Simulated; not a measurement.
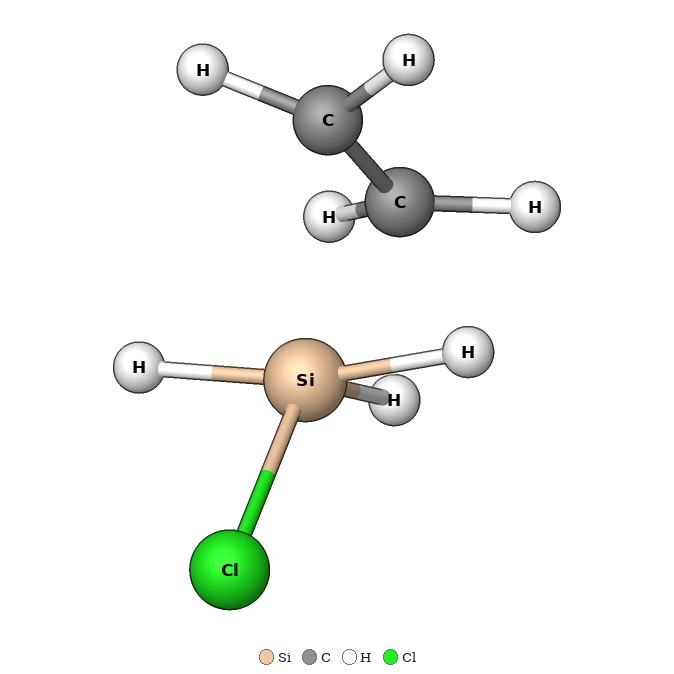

Sticks follow a distance rule. Harmonic vibrations computed with RKS PBE0-D4/def2-TZVP at a stationary point of the same level.

Is this a minimum or a saddle point?

Answer. A first-order saddle point: one imaginary frequency, 955i cm⁻¹.

List the wavenumbers.

Answer. 27 modes: 955i, 101, 212, 333, 369, 488, 527, 715, 772, 827, 923, 925, 1012, 1047, 1093, 1150, 1240, 1295, 1455, 1524, 1880, 2186, 2263, 3150, 3177, 3239, 3271 cm⁻¹.

The PBE0-D4/def2-TZVP vibrational analysis behind this (11 atoms in its input) took 1.9 min on 4 threads of Arm Neoverse V2. The host was shared with other jobs. The program was a development build.
